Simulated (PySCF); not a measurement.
```xyz
9
charge 0, multiplicity 1
S    -1.5380   -0.4516   -0.9151
C     0.7259   -0.6514    0.5383
H     1.2331   -1.2994   -0.1537
H     0.2585   -1.1098    1.3910
C     0.6243    0.7246    0.3053
H     1.3656    1.1516   -0.3623
H     0.3983    1.3395    1.1701
H    -0.3937    0.8233   -0.3498
H    -2.6739   -0.5268   -1.6238
```

Geometry: start.

What structure does this define?

The species is C₂H₆S. Judged by distances it falls into 2 fragments: HS, C2H5. Coordination: 1 C trigonal planar; 1 C tetrahedral.

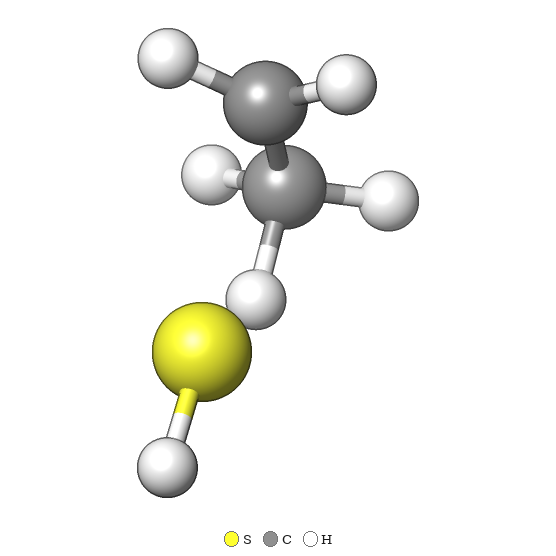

Source: calculation with PySCF.

Cost: the PBE0-D4/def2-SVP run behind this (9 atoms in its input) took 5 min of wall time on 4 threads of Intel Xeon at 2.5 GHz. The host was shared, so the time is rough.
